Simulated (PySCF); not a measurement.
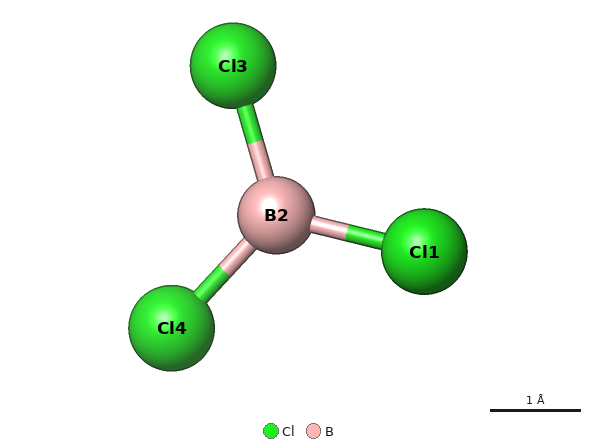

Atoms carry their numbers in the input. The computed structure is the end point of a PBE0-D3(BJ)/def2-SVP optimisation. No frequency run is at hand to confirm it as a minimum.

Question: Describe the coordination of atom 2.

Answer: B2 has 3 neighbours (Cl1 at 1.74, Cl3 at 1.74, Cl4 at 1.74 Å); the arrangement is trigonal planar.

Time and hardware: the PBE0-D3(BJ)/def2-SVP geometry optimisation behind this (4 atoms in its input) needed 6.4 s of wall time on one thread of Arm Neoverse V2, with a peak memory of 0.3 GiB. The host was shared with other jobs.
